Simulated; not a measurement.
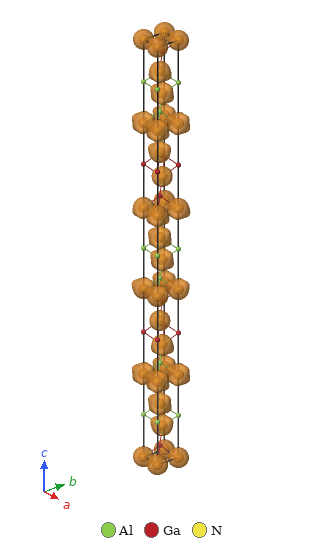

Al3Ga2N5. Isosurface of the electron localisation function at 0.7 (orange), seen slightly off an axis. Core shells and regions of very low density are left out. Sticks mark near contacts.

Space group R-3m; a structure generated by program, which may or may not match a known phase.

Level of theory: DFT PBE, scalar-relativistic, plane waves, PAW.

In a PAW calculation such maps are meaningful between the atoms, not at the nuclei.

Q: Where are the electrons localised?

A: The surface consists of twelve regions on N in which the atom's valence shell and bonds are merged and three regions wrapped around N (the valence shell of each), counted in one cell of 30 atoms. Any copies at cell faces, edges or corners count once.

Values along some short contacts:
Al–N (2.05 Å): the ELF peaks at about 0.85 in the valence shell of N, 0.7 Å from its nucleus, and is about 0.80 at the midpoint. Ga–N (2.10 Å): the ELF peaks at about 0.80 in the valence shell of N, 0.7 Å from its nucleus, and is about 0.35 at the midpoint.

Time and hardware: the PBE single point behind this (10 atoms in its input) needed 2.4 min of wall time on 4 threads of Intel Xeon at 2.5 GHz (Skylake/Cascade Lake), with a peak memory of 1.7 GiB. The host was shared, and the program was a development build.
